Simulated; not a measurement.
# GaH₆NS: what the fields show

Input

```
crystal:
  periodic: [false, false, false]
  atoms:
    - { symbol: Ga, position_ang: [-0.087799, 0.55013, -0.498498] }
    - { symbol: "N", position_ang: [-0.011948, 0.037804, 2.568816] }
    - { symbol: H, position_ang: [-0.812309, -0.245584, 3.147719] }
    - { symbol: H, position_ang: [0.845017, -0.096732, 3.118844] }
    - { symbol: H, position_ang: [1.373365, 0.077008, -0.830549] }
    - { symbol: H, position_ang: [-1.452411, -0.132456, -0.868752] }
    - { symbol: S, position_ang: [-0.255802, 2.661356, 0.309288] }
    - { symbol: H, position_ang: [-1.612108, 2.631559, 0.377312] }
    - { symbol: H, position_ang: [-0.100405, 1.057014, 2.35612] }
basis:
  gaussian: { orbitals: def2-SVP }
hamiltonian:
  xc: pbe
relax:
  f_tol: 0.03
  max_steps: 50
output:
  orbitals: {}
```

Command:

```sh
dft run input.yaml --threads 2 --pin off --max-ram 3072MiB --backend cpu --events-out ev --progress --plain --runs-dir out
```

The fields are those of the run's last geometry, not of the input's.

Level of theory: RKS PBE/def2-SVP.

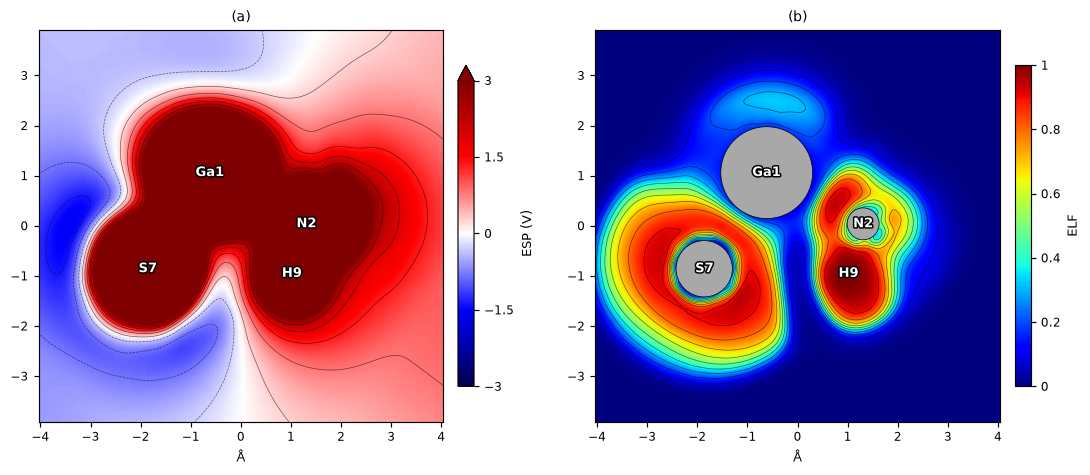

Figure 1. (a) electrostatic potential; (b) electron localisation function on the plane of atoms Ga1, N2 and H9. Grey discs cover the atomic cores in the ELF map.

### Read the bonding off the picture.

- The section cuts through Ga, N, S and H sites.
- Ga–N (2.18 Å): the ELF peaks at about 0.95 in the valence shell of N, 0.7 Å from its nucleus, and is about 0.30 at the midpoint.
- Ga–S (2.29 Å): the ELF peaks at about 0.85 in the valence shell of S, 0.9 Å from its nucleus, and is about 0.65 at the midpoint.
- N–H (1.03 Å): the ELF climbs to about 1 towards the hydrogen, as it does in any bond to H; a covalent bond by its length.
- The ELF also peaks beside S7, away from the bonds: lone-pair regions.
- In this plane, outside the dense part of the molecule, the potential is most negative (−1.6 V) near S7.

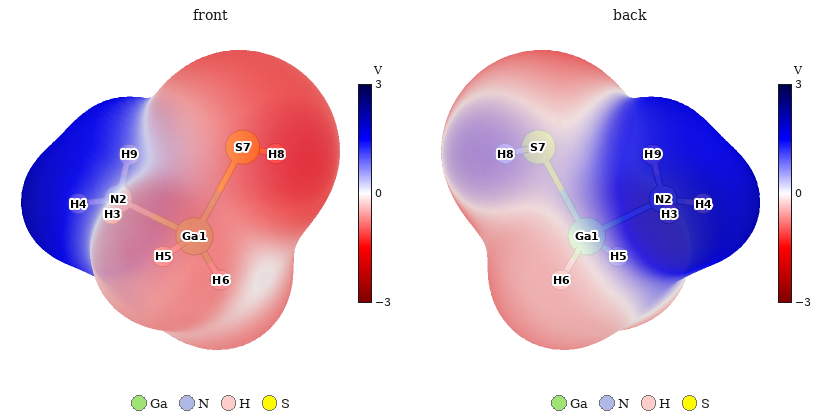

Figure 2. The electrostatic potential painted on the density surface at 0.001 e/bohr³, seen from the front and from behind; the colour scale runs from red (negative) to blue (positive).

### Which sites attract a positive test charge, and which a negative one?

A positive charge is drawn to the negative regions and a negative charge to the positive ones. The most negative region (about −1.4 V, or −32 kcal/mol for a unit charge) lies over S7, the most positive (about +2.1 V, or +48 kcal/mol for a unit charge) over H3 and H4.

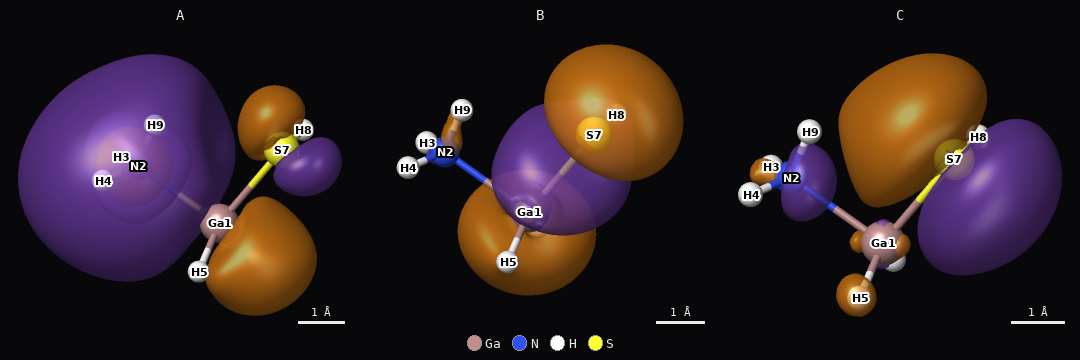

Figure 3. Three frontier orbitals at ±0.06 Å⁻³ᐟ² (orange and purple are the two phases), in no order.

### Which picture is the HOMO−1, the HOMO and the LUMO?

B is the HOMO−1 (−6.27 eV). By Hirshfeld shares it lies mainly on S7 (about 60 %), Ga1 (about 20 %) and H6 (about 15 %). C is the HOMO (−5.27 eV). By Hirshfeld shares it lies mainly on S7 (about 85 %) and Ga1 (about 5 %); largely a lone pair of S7. A is the LUMO (−0.55 eV). Its weight (Hirshfeld) is mainly on Ga1 (about 25 %), N2 (about 20 %), H3 (about 20 %), H4 (about 20 %), H9 (about 10 %) and S7 (about 5 %).

### What is the HOMO–LUMO gap?

4.72 eV between the orbital energies.

Cost: the PBE/def2-SVP relaxation behind this (9 atoms in its input) took 13 s of wall time on 2 threads of Arm Neoverse V2, with a peak memory of 0.13 GiB. The host was shared, so the time is rough. The program was a development build.
